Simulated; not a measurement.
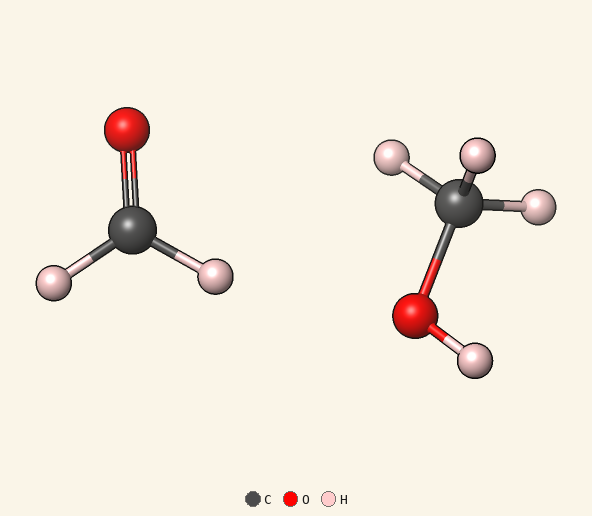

Starting geometry of the run.

Input file:

```yaml
crystal:
  periodic: [false, false, false]
  atoms:
    - {symbol: C, position_ang: [0.477000, 0.027300, -1.468700]}
    - {symbol: O, position_ang: [-0.860600, 0.227700, -1.064600]}
    - {symbol: H, position_ang: [1.105700, 0.377900, -0.652600]}
    - {symbol: H, position_ang: [0.712200, 0.595700, -2.373100]}
    - {symbol: H, position_ang: [0.685600, -1.033100, -1.647500]}
    - {symbol: H, position_ang: [-1.444900, -0.017100, -1.790100]}
    - {symbol: C, position_ang: [-0.170500, -0.046900, 2.245400]}
    - {symbol: O, position_ang: [1.012500, -0.135100, 2.396200]}
    - {symbol: H, position_ang: [-0.648800, -0.007700, 1.255000]}
    - {symbol: H, position_ang: [-0.868100, 0.011300, 3.100100]}
basis:
  gaussian: {orbitals: def2-SVP}
hamiltonian: {xc: pbe, dispersion: d4}
relax: {f_tol: 0.03, max_steps: 250}
```

It was started with:

```sh
dft run in.yaml --threads 4 --pin off --events-out ev --progress --plain --max-ram 9574MiB
```

What the program printed (its end):

```
mean field -6252.61696799 eV, -229.7794353976 hartree, gradient 1.6e-5 eV, S^2 0.000000; 1 other end points of the search recorded, 0 dependent functions left out
the calculation of the forces begins
reference -6252.61699684 eV, -229.7794364580 hartree; 17, 17 occupied and 69, 69 virtual orbitals, 950 factors
Total energy: -6252.72337727 eV, -229.7833458666 hartree
Atom 0 at     0.488669    -0.053669    -1.365731 Å, force     0.000885     0.000422    -0.009410 eV/Å
Atom 1 at    -0.879536     0.090962    -1.017700 Å, force     0.004506    -0.005818    -0.014418 eV/Å
Atom 2 at     1.069112     0.006738    -0.423605 Å, force    -0.003199    -0.002137    -0.010217 eV/Å
Atom 3 at     0.853499     0.752045    -2.048673 Å, force    -0.007674    -0.013312     0.015144 eV/Å
Atom 4 at     0.717559    -1.036943    -1.844654 Å, force    -0.003784     0.016776     0.010104 eV/Å
Atom 5 at    -1.407708     0.010420    -1.831618 Å, force     0.008151     0.002491     0.009688 eV/Å
Atom 6 at    -0.216489     0.057743     2.130505 Å, force     0.015714    -0.006536     0.010861 eV/Å
Atom 7 at     0.992268     0.052501     2.013432 Å, force    -0.028400     0.002304     0.006439 eV/Å
Atom 8 at    -0.903691     0.041701     1.238826 Å, force     0.001281     0.003853     0.000357 eV/Å
Atom 9 at    -0.713582     0.078502     3.149318 Å, force     0.012520     0.001957    -0.018548 eV/Å
Dipole moment:    -0.355474    -0.047810    -0.312764 e Å
```

Run time: the run behind this (10 atoms in its input) took 13 s of wall time on 4 threads of Arm Neoverse V2. The host was shared with other jobs. The program was a development build.
